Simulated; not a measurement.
# RbTmF3: what the fields show

```
Tm F Rb
1.0
     4.75804    0.00000    0.00000
     0.00000    4.75804    0.00000
     0.00000    0.00000    4.75804
Tm F Rb
1 3 1
Cartesian
  0.0000 0.0000 0.0000
  2.3790 0.0000 0.0000
  0.0000 2.3790 0.0000
  0.0000 0.0000 2.3790
  2.3790 2.3790 2.3790
```

Space group Pm-3m; built by placing these elements on a known structure type; computed pressure about −5 GPa in this cell; the SCF solution may not be the lowest one; Hubbard U of 5.87 eV on Tm f only; site moments Tm: +1.0 μB in one cell of 5 atoms (parallel moments, as they must be, since the calculation's own cell holds one magnetic site); spin-polarised.

Computed with DFT, PAW plane waves, r2SCAN+U.

Core electrons are frozen (PAW), and the valence fields are smoothed inside the atomic spheres.

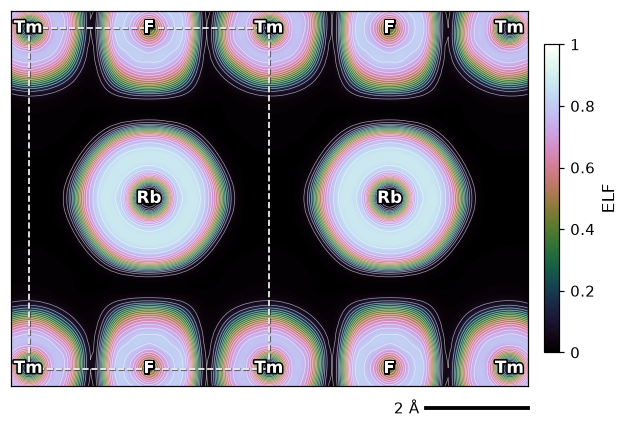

Figure 1. Electron localisation function on the (101̄) plane of the conventional cell.

Question: Read the bonding off the picture.

Answer:
- The section cuts through Tm, F and Rb sites.
- Tm–F (2.38 Å): the ELF is about 0.05 at the midpoint (no localised pair shows between them).
- Rb–F (3.36 Å): the ELF is about 0 at the midpoint; a closed-shell, largely ionic contact.
- The features right at Tm and Rb lie inside the PAW spheres, where the map follows smoothed inner orbitals and isn't to be read closely.

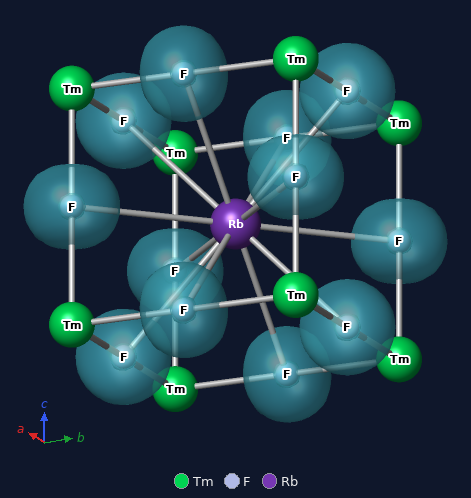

Figure 2. Isosurface of the electron localisation function at 0.65 (cyan), seen at an oblique angle. Core shells are left out. Sticks mark near contacts.

Question: Describe the localisation domains.

Answer: The ELF exceeds this value in three regions wrapped around F (the valence shell of each), counted in one cell of 5 atoms. Regions shared between cells count once.

Question: How much charge does the calculation move between the atoms?

Answer: Electrons move from Tm and Rb towards F. Bader charges: Tm +1.69, F −0.87 and Rb +0.92 e.

Cost: the run behind this (5 atoms in its input) took 1.7 min of wall time on one thread (processor not recorded). The program was a development build.
